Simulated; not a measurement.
# Stretching a chain: linear Mo chain

Runs of a linear Mo chain, by PBEsol; each point is a run of its own.

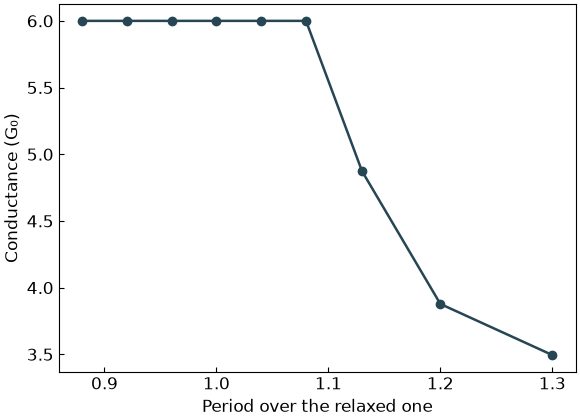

At the relaxed period the conductance is 6.00 G₀; squeezed to 0.88 of it the chain has 6.00 and drawn out to 1.30 it has 3.49. The sizes of the chain's magnetic moments add up to 0.0 μB a cell at 0.88 and 3.9 at 1.3. They change most between 1.08 and 1.13, from 0.0 to 2.5 μB, where the conductance goes from 6.00 to 4.87 G₀; runs started from other moments may change elsewhere. The atoms stay evenly spaced along the axis here, where a real chain might bend, pair up or break. The values count the open channels of a perfect chain, without contacts. Thermal smearing or an odd number of channels over both spins keeps some of them from being whole numbers.

```
Period over the relaxed one  Conductance (G₀)
                       0.88              6.00
                       0.92              6.00
                       0.96              6.00
                          1              6.00
                       1.04              6.00
                       1.08              6.00
                       1.13              4.87
                        1.2              3.88
                        1.3              3.49
```

Unless a measurement is named, the values are calculated.

Wall times in the study that this comes from, which may hold more runs than are used here (SCF and transmission, PBEsol, spin-polarised, Mo, 1 atom, cutoff 420 eV), all on 4 threads of Arm Neoverse V2, shared host:

| k-mesh | wall time |
| --- | --- |
| 1×1×42 | 23 s |
| 1×1×40 | 20 s |
| 1×1×39 | 20 s |
| 1×1×37 | 18 s |
| 1×1×36 | 17 s |
| 1×1×34 | 16 s |
| 1×1×33 | 22 s |
| 1×1×31 | 22 s |
| 1×1×29 | 15 s |
